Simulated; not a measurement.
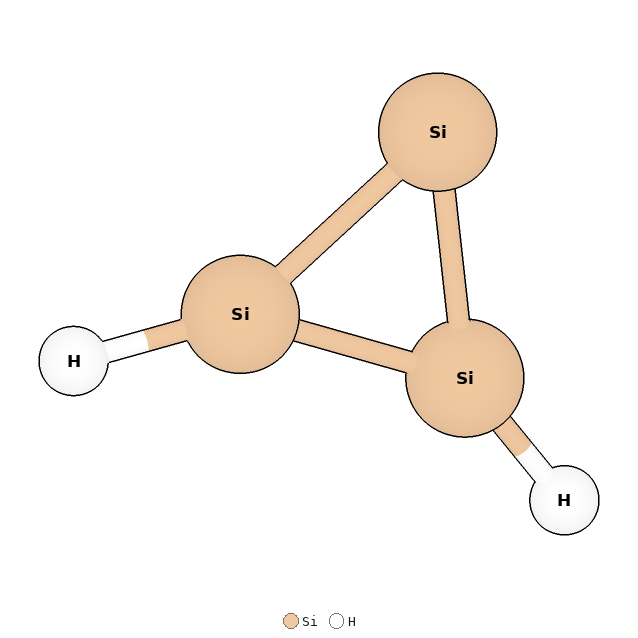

Computed geometry: PBE0-D4/def2-TZVP optimisation. No frequency run is at hand to confirm it as a minimum. Properties computed with RKS PBE0-D4/def2-TZVPP.

What does the calculation give?

The species is Si₃H₂.
- HOMO energy (Kohn–Sham orbital): −5.92 eV
- LUMO energy (Kohn–Sham orbital): −1.92 eV
- HOMO–LUMO gap: 4.00 eV

Cost: the PBE0-D4/def2-TZVPP run behind this (5 atoms in its input) took 4 s of wall time on 2 threads of Arm Neoverse V1. The host was shared, so the time is rough. The program was a development build.
